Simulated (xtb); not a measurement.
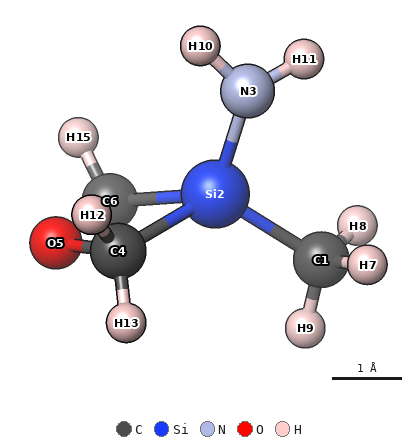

The structure as given in the input (ball-and-stick view, seen at a tilt; atoms are numbered from 1 in the order of the input). Bond lengths as drawn: C–H 1.08 to 1.09 Å, C–O 1.43 to 1.44 Å, C–Si 1.89 to 1.93 Å, H–N 1.01 Å and N–Si 1.72 Å.

## Run report: C$_{3}$H$_{9}$NOSi, calculation of the molecule and its ions

C$_{3}$H$_{9}$NOSi, computed with GFN1-xTB (xtb 6.7.1).

The geometry was optimised with GFN2-xTB.

Input (struc.tmol)
```
$coord
     -1.933265414537     -1.435889498536      2.871476640891  c
      0.139575171565     -0.497829450271      0.111966272884  si
      2.150111487338     -2.960917378370     -0.568354029242  n
      1.794181571765      2.730276304859      0.021051549028  c
      0.326147831849      3.560867628416     -2.101602217719  o
     -1.338228452415      1.474061966253     -2.580156461519  c
     -0.780891526479     -2.062012455408      4.446204317803  h
     -3.178821697800     -2.979928023184      2.353257045735  h
     -3.097525679919      0.122907787146      3.515495304164  h
      3.390263153885     -2.827068076963     -2.005849794984  h
      1.590185636611     -4.760257902455     -0.318532235567  h
      3.803357284728      2.747586196161     -0.458712119492  h
      1.512291125754      4.008902795304      1.619174035363  h
     -3.304677457701      2.082875031824     -2.389124047581  h
     -1.072721931905      0.796425075224     -4.516275362504  h
$end
```

File .CHRG
```
0
```

File .UHF
```
0
```

Hardware: 1 thread of Intel Xeon @ 2.70GHz, 189 GiB of memory available, shared host.

Launched with:
```bash
xtb struc.tmol --vipea --gfn 2 --acc 0.001 --parallel 1 | tee out.txt
```

Log
```
* xtb version 6.7.1
   ID    Z sym.   atoms
    1    6 c      1, 4, 6
    2   14 si     2
    3    7 n      3
    4    8 o      5
    5    1 h      7-15

           -------------------------------------------------
          |                Calculation Setup                |
           -------------------------------------------------

          program call               : xtb struc.tmol --vipea --gfn 2 --acc 0.001 --parallel 1
          coordinate file            : struc.tmol
          omp threads                :                     1

           -------------------------------------------------
          |                 G F N 1 - x T B                 |
           -------------------------------------------------

      * Hamiltonian:
        H0-scaling (s, p, d)           1.850000    2.250000    2.000000
        zeta-weighting                 0.000000
      * Dispersion:
        s8                             2.400000
        a1                             0.630000
        a2                             5.000000
        s9                             0.000000
      * Repulsion:
        kExp                           1.500000
        rExp                           1.000000
      * Coulomb:
        alpha                          2.000000
        third order                    atomic
        anisotropic                    false
      * Halogen bond correction:
        rad-scale                      1.300000
        damping                        0.440000

          ...................................................
          :                      SETUP                      :
          :.................................................:
          :  # basis functions                  48          :
          :  # atomic orbitals                  47          :
          :  # shells                           31          :
          :  # electrons                        36          :
          :  # halogen bonds                     0          :
          :  max. iterations                   250          :
          :  Hamiltonian                  GFN1-xTB          :
          :  restarted?                      false          :
          :  GBSA solvation                  false          :
          :  PC potential                    false          :
          :  electronic temp.          300.0000000     K    :
          :  accuracy                    0.0010000          :
          :  -> integral cutoff          0.5500000E+02      :
          :  -> integral neglect         0.1000000E-10      :
          :  -> SCF convergence          0.1000000E-08 Eh   :
          :  -> wf. convergence          0.2000000E-07 e    :
          :  Broyden damping             0.4000000          :
          :  net charge                          0          :
          :  unpaired electrons                  0          :
          ...................................................

 iter      E             dE          RMSdq      gap      omega  full diag
   1    -21.1274620 -0.211275E+02  0.759E+00    5.83       0.0  T
   2    -21.1584583 -0.309964E-01  0.463E+00    6.17       1.0  T
   3    -21.1586813 -0.222915E-03  0.499E-01    6.19       1.0  T
   4    -21.1593373 -0.656055E-03  0.880E-02    6.18       1.0  T
   5    -21.1594169 -0.796362E-04  0.377E-02    6.18       1.0  T
   6    -21.1594283 -0.113704E-04  0.126E-02    6.18       2.1  T
   7    -21.1594288 -0.493018E-06  0.415E-03    6.18       6.2  T
   8    -21.1594289 -0.101494E-06  0.444E-04    6.18      58.1  T
   9    -21.1594289 -0.118960E-08  0.761E-05    6.18     339.3  T
  10    -21.1594289 -0.570530E-10  0.144E-05    6.18    1787.8  T
  11    -21.1594289 -0.249756E-11  0.216E-06    6.18   11963.9  T
  12    -21.1594289 -0.106581E-13  0.723E-07    6.18   35692.3  T
  13    -21.1594289  0.355271E-13  0.231E-07    6.18  100000.0  T
  14    -21.1594289 -0.248690E-13  0.120E-08    6.18  100000.0  T
  15    -21.1594289  0.319744E-13  0.424E-10    6.18  100000.0  T

   *** convergence criteria satisfied after 15 iterations ***

         #    Occupation            Energy/Eh            Energy/eV
      -------------------------------------------------------------
         1        2.0000           -0.7494558             -20.3937
       ...           ...                  ...                  ...
        12        2.0000           -0.5134715             -13.9723
        13        2.0000           -0.4946103             -13.4590
        14        2.0000           -0.4725181             -12.8579
        15        2.0000           -0.4361224             -11.8675
        16        2.0000           -0.4160601             -11.3216
        17        2.0000           -0.4096551             -11.1473
        18        2.0000           -0.3993375             -10.8665 (HOMO)
        19                         -0.1721394              -4.6842 (LUMO)
        20                         -0.1556971              -4.2367
        21                         -0.1408847              -3.8337
        22                         -0.1163273              -3.1654
        23                         -0.0974861              -2.6527
       ...                                ...                  ...
        47                          1.2554942              34.1637
      -------------------------------------------------------------
                  HL-Gap            0.2271981 Eh            6.1824 eV
             Fermi-level           -0.2857385 Eh           -7.7753 eV

 SCC (total)                   0 d,  0 h,  0 min,  0.035 sec
 SCC setup                      ...        0 min,  0.000 sec (  0.443%)
 Dispersion                     ...        0 min,  0.000 sec (  0.235%)
 classical contributions        ...        0 min,  0.000 sec (  0.090%)
 integral evaluation            ...        0 min,  0.009 sec ( 24.901%)
 iterations                     ...        0 min,  0.011 sec ( 30.415%)
 molecular gradient             ...        0 min,  0.015 sec ( 43.018%)
 printout                       ...        0 min,  0.000 sec (  0.843%)

         :::::::::::::::::::::::::::::::::::::::::::::::::::::
         ::                     SUMMARY                     ::
         :::::::::::::::::::::::::::::::::::::::::::::::::::::
         :: total energy             -20.949786419135 Eh    ::
         :: gradient norm              0.034965053574 Eh/a0 ::
         :: HOMO-LUMO gap              6.182374329627 eV    ::
         ::.................................................::
         :: SCC energy               -21.159428912660 Eh    ::
         :: -> electrostatic           0.058115767012 Eh    ::
         :: repulsion energy           0.215162745796 Eh    ::
         :: dispersion energy         -0.005520252271 Eh    ::
         :: halogen bond corr.         0.000000000000 Eh    ::
         :: add. restraining           0.000000000000 Eh    ::
         :: total charge               0.000000000000 e     ::
         :::::::::::::::::::::::::::::::::::::::::::::::::::::

           -------------------------------------------------
          |        vertical delta SCC IP calculation        |
           -------------------------------------------------

 iter      E             dE          RMSdq      gap      omega  full diag
   1    -20.6257701 -0.206258E+02  0.112E+00    6.18       0.0  T
   2    -20.6426821 -0.169119E-01  0.938E-01    6.69       1.0  T
   3    -20.6512107 -0.852867E-02  0.585E-01    6.59       1.0  T
   4    -20.6518265 -0.615772E-03  0.454E-01    6.69       1.0  T
   5    -20.6469883  0.483816E-02  0.619E-01    6.67       1.0  T
   6    -20.6527911 -0.580272E-02  0.200E-01    6.61       1.0  T
   7    -20.6537150 -0.923910E-03  0.862E-02    6.68       1.0  T
   8    -20.6538597 -0.144719E-03  0.261E-02    6.69       1.0  T
   9    -20.6538728 -0.131646E-04  0.943E-03    6.69       2.7  T
  10    -20.6538729 -0.248439E-07  0.825E-03    6.69       3.1  T
  11    -20.6538742 -0.130544E-05  0.220E-03    6.69      11.7  T
  12    -20.6538743 -0.891546E-07  0.424E-04    6.69      60.9  T
  13    -20.6538743 -0.244000E-08  0.187E-04    6.69     137.7  T
  14    -20.6538743 -0.535021E-09  0.539E-05    6.69     479.2  T
  15    -20.6538743 -0.594937E-10  0.509E-06    6.69    5076.5  T
  16    -20.6538743 -0.611067E-12  0.213E-06    6.69   12106.2  T
  17    -20.6538743 -0.103029E-12  0.149E-07    6.69  100000.0  T
  18    -20.6538743 -0.142109E-13  0.483E-08    6.69  100000.0  T
     SCC iter.                  ...        0 min,  0.011 sec
     gradient                   ...        0 min,  0.015 sec
------------------------------------------------------------------------
empirical IP shift (eV):    4.8455
delta SCC IP (eV):    8.9113
------------------------------------------------------------------------
           -------------------------------------------------
          |        vertical delta SCC EA calculation        |
           -------------------------------------------------

 iter      E             dE          RMSdq      gap      omega  full diag
   1    -21.1599223 -0.211599E+02  0.162E+00    0.50       0.0  T
   2    -21.2091919 -0.492696E-01  0.122E+00    0.34       1.0  T
   3    -21.2310376 -0.218457E-01  0.964E-01    0.28       1.0  T
   4    -21.2319352 -0.897614E-03  0.783E-01    0.23       1.0  T
   5    -21.2287043  0.323089E-02  0.498E-01    0.27       1.0  T
   6    -21.2322531 -0.354880E-02  0.225E-01    0.22       1.0  T
   7    -21.2327848 -0.531746E-03  0.577E-02    0.20       1.0  T
   8    -21.2328275 -0.426215E-04  0.163E-02    0.19       1.6  T
   9    -21.2328295 -0.202468E-05  0.684E-03    0.19       3.8  T
  10    -21.2328303 -0.867964E-06  0.114E-03    0.20      22.6  T
  11    -21.2328304 -0.106631E-07  0.262E-04    0.20      98.7  T
  12    -21.2328304 -0.785150E-11  0.151E-04    0.20     170.5  T
  13    -21.2328304 -0.235651E-09  0.205E-05    0.20    1259.5  T
  14    -21.2328304 -0.830624E-11  0.305E-06    0.20    8470.5  T
  15    -21.2328304 -0.131450E-12  0.837E-07    0.20   30840.3  T
  16    -21.2328304  0.355271E-14  0.291E-07    0.20   88758.2  T
  17    -21.2328304  0.000000E+00  0.131E-07    0.20  100000.0  T
  18    -21.2328304  0.142109E-13  0.237E-08    0.20  100000.0  T
     SCC iter.                  ...        0 min,  0.011 sec
     gradient                   ...        0 min,  0.015 sec
------------------------------------------------------------------------
empirical EA shift (eV):    4.8455
delta SCC EA (eV):   -2.8481
------------------------------------------------------------------------
           -------------------------------------------------
          |                Property Printout                |
           -------------------------------------------------

    * Orbital Energies and Occupations

         #    Occupation            Energy/Eh            Energy/eV
      -------------------------------------------------------------
         1        2.0000           -0.5681382             -15.4598
       ...           ...                  ...                  ...
         7        2.0000           -0.3772022             -10.2642
         8        2.0000           -0.3613836              -9.8337
         9        2.0000           -0.3534408              -9.6176
        10        2.0000           -0.3458650              -9.4115
        11        2.0000           -0.3238443              -8.8123
        12        2.0000           -0.3203987              -8.7185
        13        2.0000           -0.3174614              -8.6386
        14        2.0000           -0.2784258              -7.5764
        15        2.0000           -0.2416504              -6.5756
        16        2.0000           -0.2331025              -6.3430
        17        2.0000           -0.2299119              -6.2562
        18        2.0000           -0.2108184              -5.7367
        19        0.9777            0.0228533               0.6219 (HOMO)
        20        0.0223            0.0300329               0.8172 (LUMO)
        21                          0.0451052               1.2274
        22                          0.0663924               1.8066
        23                          0.0818221               2.2265
        24                          0.0884698               2.4074
        25                          0.0963114               2.6208
        26                          0.1181443               3.2149
        27                          0.1400805               3.8118
        28                          0.1435713               3.9068
        29                          0.1506441               4.0992
        30                          0.1562071               4.2506
       ...                                ...                  ...
        47                          1.4607355              39.7486
      -------------------------------------------------------------
                  HL-Gap            0.0071796 Eh            0.1954 eV
             Fermi-level           -0.0337697 Eh           -0.9189 eV

  Mulliken/CM5 charges         n(s)   n(p)   n(d)
     1c    -0.15892 -0.26923   1.016  3.143  0.000
     2si    0.04313 -0.07050   1.192  1.954  0.811
     3n    -0.49233 -0.90863   1.431  4.062  0.000
     4c     0.10218  0.06007   0.991  2.907  0.000
     5o    -0.50308 -0.58734   1.715  4.788  0.000
     6c     0.08479  0.04175   1.015  2.900  0.000
     7h    -0.02043  0.03582   1.020  0.000  0.000
     8h    -0.08769 -0.03185   1.088  0.000  0.000
     9h    -0.01913  0.03618   1.019  0.000  0.000
    10h     0.14032  0.33416   0.860  0.000  0.000
    11h     0.09123  0.28552   0.909  0.000  0.000
    12h    -0.02962  0.03455   1.030  0.000  0.000
    13h    -0.03622  0.02716   1.036  0.000  0.000
    14h    -0.05455  0.00851   1.055  0.000  0.000
    15h    -0.05967  0.00383   1.060  0.000  0.000

Wiberg/Mayer (AO) data.
largest (>0.10) Wiberg bond orders for each atom

 ---------------------------------------------------------------------------
     #   Z sym  total        # sym  WBO       # sym  WBO       # sym  WBO
 ---------------------------------------------------------------------------
     1   6 c    3.940 --     2 si   1.003     8 h    0.953     9 h    0.950
                             7 h    0.944
     2  14 si   4.675 --     3 n    1.235     1 c    1.003     4 c    0.912
                             6 c    0.878     8 h    0.154    11 h    0.129
     3   7 n    3.170 --     2 si   1.235    10 h    0.930    11 h    0.924
     4   6 c    3.848 --    13 h    0.966    12 h    0.964     5 o    0.927
                             2 si   0.912
     5   8 o    1.985 --     4 c    0.927     6 c    0.902
     6   6 c    3.812 --    14 h    0.961    15 h    0.961     5 o    0.902
                             2 si   0.878
     7   1 h    1.036 --     1 c    0.944
     8   1 h    1.218 --     1 c    0.953     2 si   0.154
     9   1 h    1.036 --     1 c    0.950
    10   1 h    1.038 --     3 n    0.930
    11   1 h    1.150 --     3 n    0.924     2 si   0.129
    12   1 h    1.023 --     4 c    0.964
    13   1 h    1.030 --     4 c    0.966
    14   1 h    1.072 --     6 c    0.961
    15   1 h    1.086 --     6 c    0.961
 ---------------------------------------------------------------------------

Topologies differ in total number of bonds
Writing topology from bond orders to xtbtopo.mol

 dipole moment from electron density (au)
     X       Y       Z
   0.7421  -0.1415   0.5427  total (Debye):    2.364

           -------------------------------------------------
          | TOTAL ENERGY              -21.023187864664 Eh   |
          | GRADIENT NORM               0.102840909486 Eh/α |
          | HOMO-LUMO GAP               0.195366793212 eV   |
           -------------------------------------------------

------------------------------------------------------------------------
------------------------------------------------------------------------
 total:
 *  cpu-time:     0 d,  0 h,  0 min,  0.119 sec
 * ratio c/w:     0.999 speedup
 SCF:
 *  cpu-time:     0 d,  0 h,  0 min,  0.102 sec
 * ratio c/w:     1.000 speedup
```

Results in brief

| quantity | value |
| --- | --- |
| outcome | converged |
| electrons treated | 36 |
| total energy | −20.949786 hartree |
| dispersion energy | −0.005520 hartree |
| basis functions | 48 |
| peak memory | 0.072 GiB |
